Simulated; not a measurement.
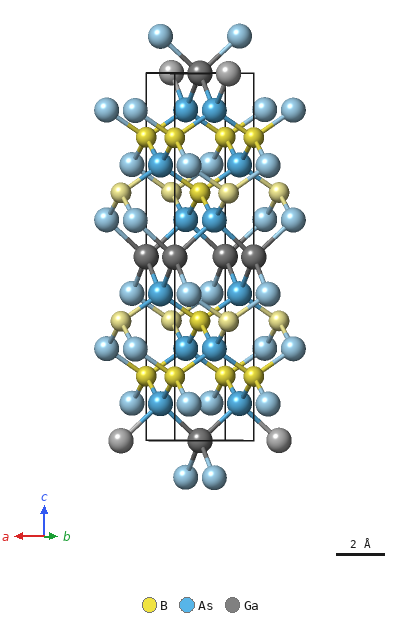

The structure as given in the input (ball-and-stick view of the cell 2 times as large as that of the calculation, set on its symmetry axes, seen at an oblique angle; neighbours outside the cell are drawn fainter). An atom can appear more than once, as a periodic image. Near neighbours in the periodic cell (some may lie outside the picture): B has 4 As at 2.12 to 2.13 Å; As has 4 B at 2.13 Å; As has 2 B at 2.12 Å and 2 Ga at 2.37 Å; Ga has 4 As at 2.37 Å.

**Single-point calculation, with input and output: GaB2As3**

The run: single-point calculation of GaB2As3 (I-4m2, 6 atoms in the cell). Method and program: DFT, PBE0, plane waves, PAW.

The structure was built on a prototype by a generator; it need not be a known phase. The run did not end well. The geometry comes from this level: r2SCAN.

Input file
```yaml
crystal:
  lattice:
    - [-1.7798212736, 1.7798212736, 7.7810236786]
    - [1.7798212736, -1.7798212736, 7.7810236786]
    - [1.7798212736, 1.7798212736, -7.7810236786]
  atoms:
    - { symbol: B, position: [0.8252146027, 0.8252146027, 0.0] }
    - { symbol: As, position: [0.25, 0.75, 0.5] }
    - { symbol: B, position: [0.1747853973, 0.1747853973, 0.0] }
    - { symbol: As, position: [0.6005100683, 0.1005100683, 0.5] }
    - { symbol: Ga, position: [0.5, 0.5, 0.0] }
    - { symbol: As, position: [0.8994899317, 0.3994899317, 0.5] }
kpoints:
  mp_grid: { grid: [6, 6, 6] }
  band_path:
    path:
      - [0.0, 0.0, 0.0]
      - [0.0, 0.0, 0.5]
      - [0.25, 0.25, 0.25]
      - [0.0, 0.5, 0.0]
      - [0.5, 0.5, -0.5]
      - [0.2630803487, 0.7369196513, -0.2630803487]
      - [-0.2630803487, 0.2630803487, 0.2630803487]
      - [-0.0261606974, 0.0261606974, 0.5]
      - [0.5, 0.5, -0.0261606974]
      - [0.21875, 0.21875, -0.21875]
    npoints: 1
hamiltonian:
  xc: pbe0
scf:
  occupations: { method: fixed }
  n_extra_bands: 5
output:
  forces: true
  stress: true
  eigenvalues: true
```

Hardware: 4 threads of AMD EPYC (Zen 3), 189 GiB of memory available, shared host.

Command:
```bash
dft run input.yaml --threads 4 --pin off --max-ram 6451MiB --backend cpu --events-out ev --progress --plain --runs-dir out
```

What the program printed
```
Warning: output.stress: scf.convergence.dr2_threshold = 1e-7 eV (the SCF's general default) is looser than the 6e-10 eV advised for a printed stress (1e-10 eV for each atom of the cell: 6). What an SCF threshold leaves in a stress goes as its square root, and in the free energy as the threshold itself, and one threshold admits the most on a small cell: of the crystals measured, under no hybrid functional and no lock of the moments, on runs that ended without the residual-converged pass, on stresses that held no estimate of that error, the worst erred by over 100 MPa in a component at 1e-7 eV an atom and by under 5 at 1e-10. Set scf.convergence.dr2_threshold to 6e-10 eV or tighter. The threshold is an SCF's pass mark: one that does not reach it within its budget of iterations ends unconverged, or closes short of it on a stop that the run arms, and scf.convergence.dr2_threshold's page says what that costs each kind of run
Warning: output.stress: scf.exx.energy_threshold = 1e-6 eV is looser than the 6e-8 eV advised for a stress under a hybrid functional (1e-8 eV for each atom of the cell: 6). Every SCF of the exchange loop can meet its threshold on dr2 while the loop round them stops early: no threshold on dr2 bounds what that leaves in the stress. Set scf.exx.energy_threshold to 6e-8 eV or tighter. The threshold is the loop's pass mark: a loop that does not reach it within its budget of cycles ends unconverged, and scf.exx.energy_threshold's page has the law
basis.fft_grid_basis auto: the FFT boxes are laid along the combinations [[1, 0, 1], [0, 1, 1], [0, 0, 1]] of the cell's own vectors, 3.560, 3.560 and 8.178 Å long. The dense box has 24×24×60 points. Along the cell's own vectors, as sized, it would have 60×60×60, 6.25 times as many. Of the 8 symmetry operations that the crystal satisfies within crystal.symmetry.tolerance (time reversal apart; of a slab, those that keep its plane) the dense box along the cell's own vectors carries 8, and the one as laid loses 6 of those. basis.fft_grid_basis: typed keeps the cell's own vectors: state it where this run's energies or levels are differenced outside the engine with another run's, or held beside a run that keeps those vectors.
scf.n_extra_bands = 5 over 32 filled bands (N_el = 64.0): the run solves 37 bands
Engine: dft, x86_64-unknown-linux-gnu
Pseudopotentials: kind: paw
Pseudopotential: B, paw, valence charge 3, recommended cutoff 420 eV (normal), B.paw
Pseudopotential: As, paw, valence charge 15, recommended cutoff 420 eV (normal), As.paw
Pseudopotential: Ga, paw, valence charge 13, recommended cutoff 420 eV (normal), Ga.paw
Functional definition: PBE0
  parameter a = 0.25
  parameter kappa = 0.804
  parameter beta = 0.06672455060314922
  exchange = (1 - a)*pbe_x(kappa = kappa, mu = beta*pi^2/3) + a*exact_x
  correlation = pbe_c(beta = beta)
davidson cushion auto → on  (no smearing: the cushion is to keep the highest requested band from converging to the state above it; pin scf.eigensolver.cushion to override)
Crystal: 6 atoms, lattice volume = 98.594 Å³
Basis set: ecut = 420 eV, 1923 PW (Γ), FFT grids on a1+a3, a2+a3, a3, exchange–correlation on 48×48×120 points (8 copies of the dense FFT grid, shifted against one another)
Bands: 37, of which v1, the nominal top of the filled ones, is band 32 counted from 1 (31 counted from 0)
Symmetry: 8 space group operations
Space group: I-4m2 (ITA 119), of the structure as read, at distance tolerance 4.6e-5 Å
k-points: 30 of 216 (time reversal used)
Non-local potential: B, projectors of the file, l = 0: 2, l = 1: 2, l = 2: 1
Non-local potential: As, projectors of the file, l = 0: 2, l = 1: 2, l = 2: 3, l = 3: 1
Non-local potential: Ga, projectors of the file, l = 0: 2, l = 1: 2, l = 2: 3, l = 3: 1
PAW form: soft (Blöchl's): semilocal exchange-correlation on the pseudo side does not see the compensation charge
PAW frozen core: B, regenerated for the run's functional, and the local potential with it (the file was generated under x = pbe(κ = 0.804, μ = 0.2195149727645171), c = pbe(β = 0.06672455060314922))
PAW frozen core: As, regenerated for the run's functional, and the local potential with it (the file was generated under x = pbe(κ = 0.804, μ = 0.2195149727645171), c = pbe(β = 0.06672455060314922))
PAW frozen core: Ga, regenerated for the run's functional, and the local potential with it (the file was generated under x = pbe(κ = 0.804, μ = 0.2195149727645171), c = pbe(β = 0.06672455060314922))
PAW one-centre angular grid: B, 110 points (default); XC on 64 Gauss nodes
PAW one-centre angular grid: As, 590 points (default); XC on 64 Gauss nodes
PAW one-centre angular grid: Ga, 590 points (default); XC on 64 Gauss nodes
Initial density: superposition of atomic densities (neutral atoms: chi_scale 0, normalization atom), corrected by the library's trained network
Initial wavefunctions: pseudopotential atomic-orbital guess
Functional: x = pbe(κ = 0.804, μ = 0.2195149727645171), c = pbe(β = 0.06672455060314922), warm-up for x = 0.75 pbe(κ = 0.804, μ = 0.2195149727645171) + 0.25 exact, c = pbe(β = 0.06672455060314922)
SCF iter   1: F=—  HF=-18663.053043 eV  |F-HF|=—  |Δ(HF+E_count)|=         —  Δρ=2.37e-3  dr2=1.61e-2  ethr=1.77e-3  ⟨swp⟩=6.4  Hψ=4652  notcnv=0
preconditioner: auto → none  [insulator: Δε(μ)=0.565 eV  Ē_g=11.916 eV  n_scr=26 (ndim 8)  ℏωp=21.8 eV  f_vac=0.012]
SCF iter   2: F=—  HF=-18663.054647 eV  |F-HF|=—  |Δ(HF+E_count)|=   1.60e-3  Δρ=1.77e-3  dr2=2.30e-2  ethr=2.51e-5  ⟨swp⟩=4.6  Hψ=3038  notcnv=0  defer=1
iter 3 solved again at ethr=1.19e-6 eV; its pass at ethr=2.51e-5 eV (dr2=7.61e-4 eV) is discarded
SCF iter   3: F=—  HF=-18663.050297 eV  |F-HF|=—  |Δ(HF+E_count)|=   4.35e-3  Δρ=6.60e-4  dr2=7.72e-4  ethr=1.19e-6  ⟨swp⟩=3.2  Hψ=5346  notcnv=0
SCF iter   4: F=—  HF=-18663.050274 eV  |F-HF|=—  |Δ(HF+E_count)|=   2.32e-5  Δρ=2.28e-4  dr2=3.30e-5  ethr=1.19e-6  ⟨swp⟩=3.0  Hψ=2622  notcnv=0
SCF iter   5: F=-18663.050298 eV  HF=-18663.050296 eV  |F-HF|=1.87e-6  |Δ(HF+E_count)|=   2.19e-5  Δρ=6.75e-5  dr2=2.49e-6  ethr=5.16e-8  ⟨swp⟩=4.0  Hψ=3806  notcnv=0
SCF 1 stopped early in 5 iterations: F = -18663.050298 eV  dr2 = 2.49e-6
  greatest PAW one-centre occupation: 0.999 electrons in one spin orbital (limit 2), on the As atom at site 1 (counted from 0), in its partial waves of l = 2
Initial density: handed on by an earlier stage of this run
Initial wavefunctions: those handed on with the density
Functional: x = 0.75 pbe(κ = 0.804, μ = 0.2195149727645171) + 0.25 exact, c = pbe(β = 0.06672455060314922)
Frozen-core exchange: fock
SCF iter   1: F=—  HF=-18667.557815 eV  |F-HF|=—  |Δ(HF+E_count)|=         —  Δρ=9.49e-3  dr2=4.21e-2  ethr=3.89e-8  ⟨swp⟩=10.1  Hψ=7073  notcnv=0
preconditioner: auto → none  [insulator: Δε(μ)=1.798 eV  Ē_g=14.723 eV  n_scr=26 (ndim 8)  ℏωp=21.8 eV  f_vac=0.013]
SCF iter   2: F=—  HF=-18667.527190 eV  |F-HF|=—  |Δ(HF+E_count)|=   3.06e-2  Δρ=2.83e-3  dr2=9.64e-3  ethr=3.89e-8  ⟨swp⟩=5.7  Hψ=5410  notcnv=0
SCF iter   3: F=—  HF=-18667.526017 eV  |F-HF|=—  |Δ(HF+E_count)|=   1.17e-3  Δρ=1.71e-3  dr2=5.33e-3  ethr=3.89e-8  ⟨swp⟩=5.0  Hψ=4739  notcnv=0
SCF iter   4: F=—  HF=-18667.552041 eV  |F-HF|=—  |Δ(HF+E_count)|=   2.60e-2  Δρ=2.00e-3  dr2=1.77e-3  ethr=3.89e-8  ⟨swp⟩=5.8  Hψ=5246  notcnv=0  defer=2
SCF iter   5: F=—  HF=-18667.551555 eV  |F-HF|=—  |Δ(HF+E_count)|=   4.86e-4  Δρ=8.31e-4  dr2=4.94e-4  ethr=3.89e-8  ⟨swp⟩=4.0  Hψ=3960  notcnv=0
SCF iter   6: F=—  HF=-18667.551398 eV  |F-HF|=—  |Δ(HF+E_count)|=   1.57e-4  Δρ=1.98e-4  dr2=1.61e-4  ethr=3.89e-8  ⟨swp⟩=4.0  Hψ=4197  notcnv=0
SCF iter   7: F=—  HF=-18667.552238 eV  |F-HF|=—  |Δ(HF+E_count)|=   8.40e-4  Δρ=2.35e-4  dr2=1.15e-4  ethr=3.32e-8  ⟨swp⟩=5.1  Hψ=3761  notcnv=0
SCF iter   8: F=-18667.552207 eV  HF=-18667.552210 eV  |F-HF|=3.27e-6  |Δ(HF+E_count)|=   2.82e-5  Δρ=3.76e-5  dr2=8.90e-6  ethr=3.32e-8  ⟨swp⟩=4.0  Hψ=3129  notcnv=0
SCF 2 stopped early in 8 iterations: F = -18667.552207 eV  dr2 = 8.90e-6
  Residual-converged pass: ⟨swp⟩=4.0  Hψ=3567  notcnv=0  max |occ|·‖R‖ = 6.4e-6 eV (tolerance 6.7e-6 eV)  dr2=9.11e-6  dr2_onsite=2.03e-7  max |Δocc| = 0.0e0
hybrid outer 1: dexx = +3.085e-2 eV, tail = 1.96e-4 eV
Frozen-core exchange: fock
SCF iter   1: F=—  HF=-18667.552806 eV  |F-HF|=—  |Δ(HF+E_count)|=         —  Δρ=6.10e-5  dr2=4.97e-6  ethr=1.53e-6  ⟨swp⟩=3.2  Hψ=2528  notcnv=0
preconditioner: auto → none  [insulator: Δε(μ)=1.832 eV  Ē_g=14.631 eV  n_scr=26 (ndim 8)  ℏωp=21.8 eV  f_vac=0.013]
SCF iter   2: F=—  HF=-18667.552815 eV  |F-HF|=—  |Δ(HF+E_count)|=   9.62e-6  Δρ=3.56e-5  dr2=1.16e-6  ethr=5.98e-9  ⟨swp⟩=4.5  Hψ=4538  notcnv=0
SCF iter   3: F=—  HF=-18667.552815 eV  |F-HF|=—  |Δ(HF+E_count)|=   3.03e-7  Δρ=1.41e-5  dr2=2.93e-7  ethr=1.39e-9  ⟨swp⟩=3.0  Hψ=2697  notcnv=0
SCF iter   4: F=—  HF=-18667.552816 eV  |F-HF|=—  |Δ(HF+E_count)|=   1.23e-6  Δρ=5.52e-6  dr2=1.09e-7  ethr=1.63e-10  ⟨swp⟩=5.0  Hψ=3719  notcnv=0  defer=3
SCF iter   5: F=—  HF=-18667.552816 eV  |F-HF|=—  |Δ(HF+E_count)|=   3.20e-8  Δρ=9.63e-7  dr2=8.42e-9  ethr=1.57e-10  ⟨swp⟩=3.1  Hψ=2750  notcnv=0
SCF iter   6: F=—  HF=-18667.552816 eV  |F-HF|=—  |Δ(HF+E_count)|=   4.29e-8  Δρ=6.61e-7  dr2=2.16e-9  ethr=4.19e-12  ⟨swp⟩=5.8  Hψ=4020  notcnv=0  defer=12
SCF iter   7: F=-18667.552816 eV  HF=-18667.552816 eV  |F-HF|=3.46e-10  |Δ(HF+E_count)|=   4.90e-9  Δρ=3.56e-7  dr2=4.00e-10  ethr=1.16e-12  ⟨swp⟩=5.0  Hψ=2866  notcnv=0  defer=60
SCF 3 converged in 7 iterations: F = -18667.552816 eV  dr2 = 4.00e-10
  Residual-converged pass: ⟨swp⟩=3.0  Hψ=2470  notcnv=0  max |occ|·‖R‖ = 7.0e-7 eV (tolerance 7.3e-7 eV)  dr2=3.96e-10  dr2_onsite=2.00e-11  max |Δocc| = 0.0e0
hybrid outer 2: dexx = +5.676e-6 eV, tail = 1.18e-7 eV, Δε = 4.14e-3 eV (about 1.51e-4 eV left of the loop's levels), ΔF = 1.06e-2 eV/Å (tail 1.74e-3)
Frozen-core exchange: fock
SCF iter   1: F=—  HF=-18667.552813 eV  |F-HF|=—  |Δ(HF+E_count)|=         —  Δρ=2.03e-6  dr2=3.12e-9  ethr=9.19e-10  ⟨swp⟩=5.0  Hψ=2657  notcnv=0
SCF iter   2: F=-18667.552813 eV  HF=-18667.552813 eV  |F-HF|=4.37e-11  |Δ(HF+E_count)|=  4.62e-10  Δρ=5.92e-7  dr2=2.58e-10  ethr=4.58e-12  ⟨swp⟩=4.0  Hψ=4272  notcnv=0
SCF 4 converged in 2 iterations: F = -18667.552813 eV  dr2 = 2.58e-10
  Residual-converged pass: ⟨swp⟩=2.0  Hψ=2081  notcnv=0  max |occ|·‖R‖ = 7.2e-7 eV (tolerance 7.3e-7 eV)  dr2=2.58e-10  dr2_onsite=2.07e-10  max |Δocc| = 0.0e0
```

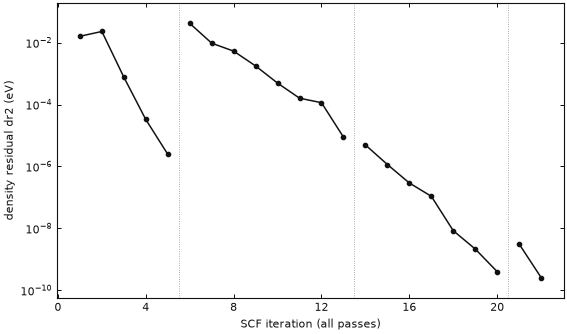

Convergence of the self-consistent field: density residual dr2 against the SCF iteration. The run starts with a semilocal functional; after that each stretch between dotted lines is one SCF of the hybrid functional between two exact rebuilds of the exchange operator by the outer loop. Early passes are stopped at a loose threshold. The passes take 5, 8, 7 and 2 iterations.

```
hybrid outer 3: dexx = +1.076e-9 eV, tail = 9.50e-10 eV, Δε = 7.75e-5 eV (about 8.87e-6 eV left of the loop's levels), ΔF = 1.09e-4 eV/Å (tail 1.83e-4)
the search or the solves at the SCF's close seem to have found levels that the self-consistency loop had missed (the run counts 3). By its estimate they hold under 1e-12 electrons; where the run keeps them, the occupations were computed again with them
NSCF: frozen V_eff on 10 k-points
```

What the run reported

- outcome: stopped at the time limit
- space group (tolerance 0.01 Å): I-4m2 (119)
- wall time: 13 min (CPU time 39 min)
- peak memory: 5 GiB

The run was cut off by its time limit, so the output is incomplete. The program warns: the exchange loop's threshold is looser than advised for the stress; the SCF threshold is looser than advised for the printed stress.
